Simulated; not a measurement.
# States across TaC/AlN/TaC

The density of states of TaC/AlN/TaC, layer by layer along the current (PBE). Dotted lines bound the barrier, the dashed one is the Fermi level; the scale's end colour stands for higher values too. The parts are TaC rock salt (001), AlN zinc blende (001) and TaC rock salt (001). To fit on one net, parts of the stack are strained in the plane by up to 1.8 %. Spin–orbit coupling is left out. The barrier's end planes leave it with Al₄N₅ in the cell rather than whole units of AlN. The stack stands between vacuum, so its outermost layers are free surfaces.

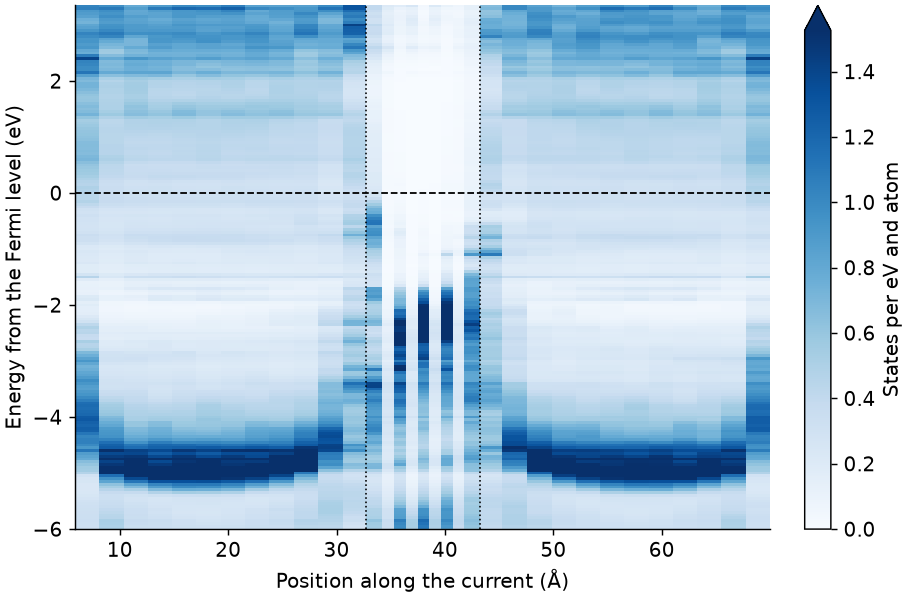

Within 0.15 eV of the Fermi level the layers inside both electrodes have about 0.32 states per eV and atom; the barrier's first layer has 0.27 (N), its last one 0.10 (N), and those between them 0.0040 to 0.028 (Al) and 0.0065 to 0.028 (N). States of a metal reach a little way into an insulator beside it; here few of them are left in the middle. Only some of the empty bands were computed, so the map stops below the last of them and may lack states near its top.

Cost of the run (SCF, transmission and DOS, PBE, Ta24Al4C24N5, 57 atoms, k-mesh 8×8×1, cutoff 420 eV): 10 min of wall time on 4 threads of Arm Neoverse V2, shared host.
